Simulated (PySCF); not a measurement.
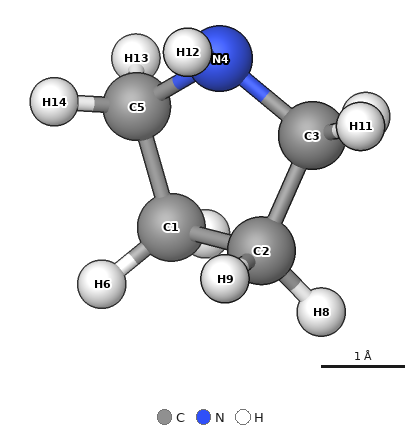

Fig. 1: The structure as given in the input (ball-and-stick view, seen at a tilt; atoms are numbered from 1 in the order of the input). Bond lengths as drawn: C–C 1.53 to 1.55 Å, C–H 1.09 to 1.10 Å, C–N 1.46 to 1.47 Å and H–N 1.02 Å.

Spin–spin coupling calculation of C4H9N

System: C4H9N, SMILES C1CCNC1.
Method: B3LYP/6-31G* H:pcJ-1 indirect spin-spin coupling, non-relativistic, gas phase (PySCF 2.14.0).

The geometry comes from this level: GFN2-xTB, coordinate held.

**The input**
```
{"job": {"kind": "j", "xc": "B3LYP", "basis": {"default": "6-31G*", "H": "pcJ-1"}, "nuclei": ["H"], "every": 2, "pop": false}, "charge": 0, "multiplicity": 1}
C     -0.945540    -0.599095    -0.367503
C      0.457022    -1.083514    -0.001347
C      1.267871     0.210401    -0.131590
N      0.416203     1.261969     0.408443
C     -0.964632     0.872293     0.106756
H     -1.728291    -1.188818     0.106447
H     -1.085421    -0.646736    -1.446825
H      0.816326    -1.874761    -0.655805
H      0.484004    -1.440193     1.030337
H      1.442365     0.429155    -1.190380
H      2.228399     0.181571     0.382310
H      0.545071     1.309913     1.414196
H     -1.339842     1.524164    -0.688450
H     -1.603679     1.010196     0.980510
```

The first line tells a small driver script what to run in PySCF; the rest is the geometry in Å.

Launched with:
```bash
OMP_NUM_THREADS=1 python <driver script> task.json out
```

**What the program printed**
```
coarse grid: 10992 points
cycle   1  E = -212.5829607974  dE =  4.915e-01  |g| = 4.247e-01  |ddm| = 2.990e+00
cycle   2  E = -212.5614110847  dE =  2.155e-02  |g| = 5.306e-01  |ddm| = 9.968e-01
cycle   3  E = -212.6317264923  dE = -7.032e-02  |g| = 5.047e-02  |ddm| = 5.577e-01
cycle   4  E = -212.6322051602  dE = -4.787e-04  |g| = 1.639e-02  |ddm| = 5.518e-02
cycle   5  E = -212.6322518936  dE = -4.673e-05  |g| = 8.335e-03  |ddm| = 2.192e-02
cycle   6  E = -212.6322675453  dE = -1.565e-05  |g| = 4.164e-04  |ddm| = 7.713e-03
cycle   7  E = -212.6322675819  dE = -3.663e-08  |g| = 1.750e-04  |ddm| = 5.798e-04
final grid: 104176 points
cycle   8  E = -212.5936472058  dE = -3.927e-05  |g| = 6.415e-03  |ddm| = 2.614e-02
cycle   9  E = -212.5936408841  dE =  6.322e-06  |g| = 8.179e-03  |ddm| = 1.336e-02
cycle  10  E = -212.5936580021  dE = -1.712e-05  |g| = 3.327e-04  |ddm| = 7.618e-03
cycle  11  E = -212.5936580244  dE = -2.230e-08  |g| = 1.013e-04  |ddm| = 4.225e-04
cycle  12  E = -212.5936580257  dE = -1.364e-09  |g| = 6.350e-05  |ddm| = 1.247e-04
cycle  13  E = -212.5936580266  dE = -8.521e-10  |g| = 4.320e-06  |ddm| = 5.529e-05
```

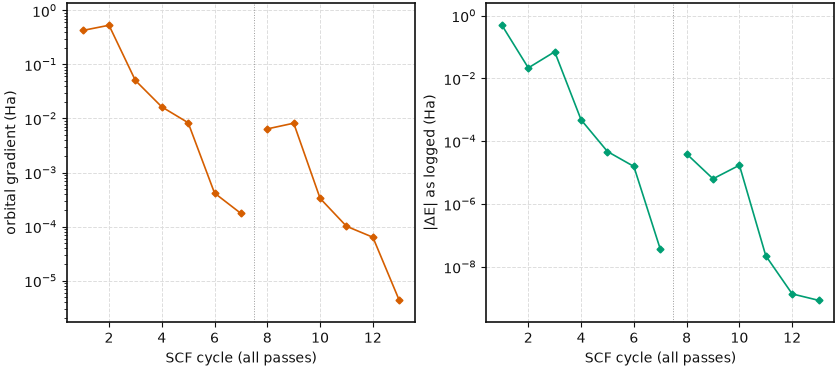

Fig. 2: Convergence of the self-consistent field: orbital gradient and size of the energy change against the SCF cycle. The dotted line marks the change from a coarse to the final integration grid. The first 7 cycles use a coarse grid, the final grid takes over at cycle 8, and the field converges after 13 cycles in all.

```
converged SCF energy = -212.5936580266

Indirect spin-spin couplings (Hz)
  i      j    bonds     total        FC       PSO       DSO        SD
  5 H    6 H    2    -12.858   -12.490     1.949    -2.317         -
  5 H    7 H    3      0.035     0.472     0.907    -1.344         -
  5 H    8 H    3      9.035     8.969    -0.024     0.090         -
  5 H    9 H    4     -0.771    -0.163     1.350    -1.959         -
  5 H   10 H    4      0.746     1.332     1.347    -1.933         -
  5 H   11 H    4     -0.633    -0.179     0.843    -1.298         -
  5 H   12 H    3      2.200     2.770     1.198    -1.768         -
  5 H   13 H    3     10.284    10.113    -0.165     0.336         -
  6 H    7 H    3      8.106     8.027    -0.019     0.098         -
  6 H    8 H    3     12.107    13.001     1.797    -2.691         -
  6 H   10 H    4     -1.066    -0.447     1.294    -1.913         -
  6 H   11 H    4     -1.189    -0.447     1.686    -2.429         -
  6 H   12 H    3     12.288    12.058    -0.326     0.555         -
  6 H   13 H    3      7.464     8.249     1.528    -2.313         -
  7 H    8 H    2    -11.986   -11.611     1.947    -2.322         -
  7 H    9 H    3      4.722     4.679     0.104    -0.061         -
  7 H   10 H    3      0.102     0.441     0.754    -1.093         -
  7 H   11 H    4     -1.239    -0.548     1.419    -2.110         -
  7 H   12 H    4     -0.864    -0.356     1.154    -1.662         -
  7 H   13 H    4     -1.298    -0.679     1.381    -2.000         -
  8 H    9 H    3     11.843    12.781     1.837    -2.775         -
  8 H   10 H    3      6.422     6.424     0.130    -0.131         -
  8 H   12 H    4     -1.119    -0.480     1.437    -2.076         -
  8 H   13 H    4     -0.340    -0.223     0.164    -0.281         -
  9 H   10 H    2    -12.412   -11.988     1.794    -2.218         -
  9 H   11 H    3     13.575    14.682     2.353    -3.460         -
  9 H   13 H    4     -1.288    -0.582     1.489    -2.196         -
 10 H   11 H    3      7.329     7.185     0.038     0.105         -
 10 H   12 H    4     -1.405    -0.732     1.432    -2.105         -
 11 H   12 H    3      8.401     9.372     2.048    -3.019         -
 11 H   13 H    3     12.510    12.234    -0.266     0.541         -
 12 H   13 H    2    -12.429   -12.042     1.801    -2.189         -
```

**Key numbers**

```json
{"quantity": "outcome", "value": "converged"}
{"quantity": "total energy", "value": "−212.593658 hartree"}
{"quantity": "HOMO", "value": "−5.85 eV"}
{"quantity": "LUMO", "value": "1.08 eV"}
{"quantity": "dipole moment", "value": "1.28 D"}
{"quantity": "hardware", "value": "1 CPU thread, shared host"}
{"quantity": "wall time", "value": "5.8 s"}
{"quantity": "peak memory", "value": "0.75 GiB"}
```

Hardware used: one thread of AMD EPYC 9R45. The machine was shared with other jobs.
